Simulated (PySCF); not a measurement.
C$_{2}$H$_{10}$O$_{2}$Si$_{4}$

Input

```
{"job": {"kind": "nmr", "xc": "PBE0", "basis": "pcSseg-1"}, "charge": 0, "multiplicity": 1}
O      1.306183    -1.231188     0.911588
C      2.234050    -0.488517     0.713605
O      2.255297     0.481008    -0.132781
Si     0.878309     0.873591    -1.078842
C     -0.315453     1.747413     0.131468
Si    -1.254632     0.574815     1.340377
Si    -1.620423    -1.384465     0.135052
Si    -0.153497    -1.122728    -1.669842
H      3.188759    -0.586919     1.262527
H      1.609513     1.850290    -1.890090
H      0.223040     2.499800     0.708531
H     -1.051867     2.295501    -0.457209
H     -0.438864     0.437816     2.553142
H     -2.451263     1.317852     1.773971
H     -3.020969    -1.495528    -0.323858
H     -1.428086    -2.613313     0.910415
H     -0.796888    -0.958970    -2.988445
H      0.828030    -2.190142    -1.911264
```

Run with:

```sh
OMP_NUM_THREADS=1 python probes_run.py task.json out
```

Geometry: GFN2-xTB.

Theory: PySCF 2.14.0, PBE0/pcSseg-1, SCF density, gas phase, non-relativistic.

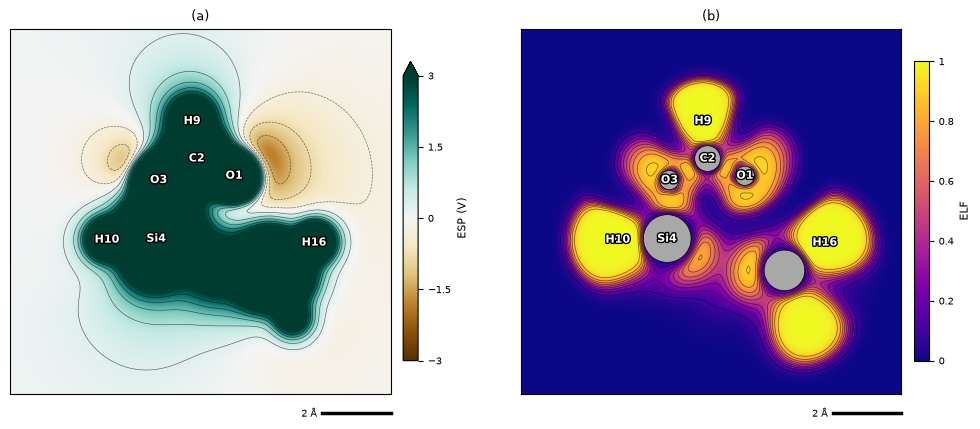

Figure 1. (a) molecular electrostatic potential; (b) electron localisation function on the plane of atoms O1, C2 and H9. Grey discs cover the atomic cores in the ELF map.

Interpret the plot.

The plane passes through O, C, Si and H nuclei.
C–O (1.20 Å): the ELF peaks at about 0.85 between the atoms: a multiple bond.
Si–O (1.72 Å): the ELF peaks at about 0.90 between the atoms; a polar covalent bond.
C–H (1.11 Å): the ELF climbs to about 1 towards the hydrogen, as it does in any bond to H: an ordinary covalent bond to hydrogen.
C–O (1.29 Å): the ELF peaks at about 0.90 between the atoms: a short, strongly polar bond.
Si–H (1.47 Å): the ELF climbs to about 1 towards the hydrogen.
The ELF also peaks beside O3 and O1, away from the bonds: lone-pair regions.
In this plane, outside the dense part of the molecule, the potential is most negative (−1.8 V) near O1.

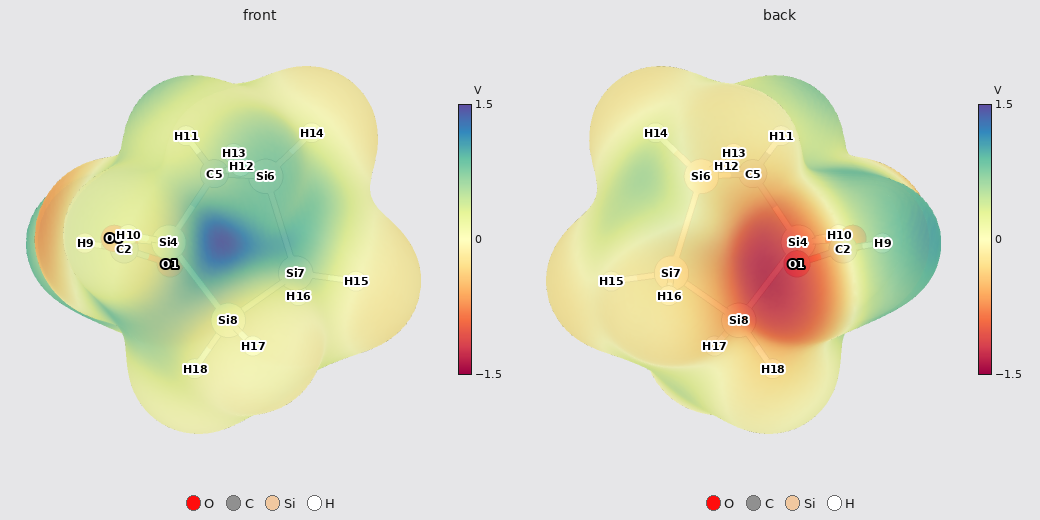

Figure 2. The molecular electrostatic potential painted on the density surface at 0.001 e/bohr³, seen from the front and from behind; red is negative and blue positive.

Where is the surface potential most negative and most positive?

The most negative region (about −1.2 V) lies over O1, the most positive (about +1.2 V) over Si4. O1 is a likely acceptor of a hydrogen bond.

How polar is the molecule by this calculation?

Its dipole moment is 1.66 D.

The PBE0/pcSseg-1 NMR shielding run behind this (18 atoms in its input) took 56 s (wall time) on one thread of Arm Neoverse V1, with a peak memory of 1.1 GiB. The host was shared with other jobs.
